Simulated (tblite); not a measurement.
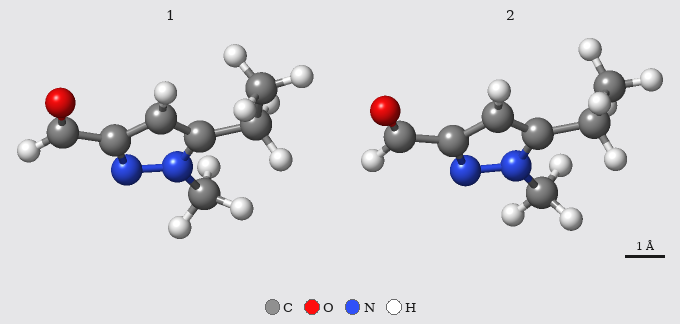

Two geometries of C7H10N2O, drawn at one scale. One is the start of a relaxation, the other its converged end. Style: ball-and-stick. Shown from a free direction.

Computed with tblite, GFN2-xTB geometry optimisation, gas phase. 

Which geometry has the lower energy?

Structure 2 is the relaxed one. After 74 geometry steps the energy has fallen by 13.8 kcal/mol. The largest move after the best rigid fit is that of the O atom, 0.46 Å. Largest moves by element: O 0.46 Å, H 0.42 Å, C 0.22 Å, N 0.08 Å. Near-neighbour distances that change, for instance: C–O 1.273 → 1.207 Å, C–H 1.122 → 1.087 Å, C–N 1.329 → 1.361 Å, C–H 1.096 → 1.069 Å. Bond angles that change, for instance: C–C–O 115.0° → 125.4°, C–C–H 123.2° → 112.8°, C–C–C 105.2° → 112.3°. Groups turn about C–N by about 25°.

Timing: the GFN2-xTB geometry optimisation behind this (20 atoms in its input) took 0.44 s of wall time on one thread of Arm Neoverse V2, with a peak memory of 0.18 GiB. The host was shared with other jobs.
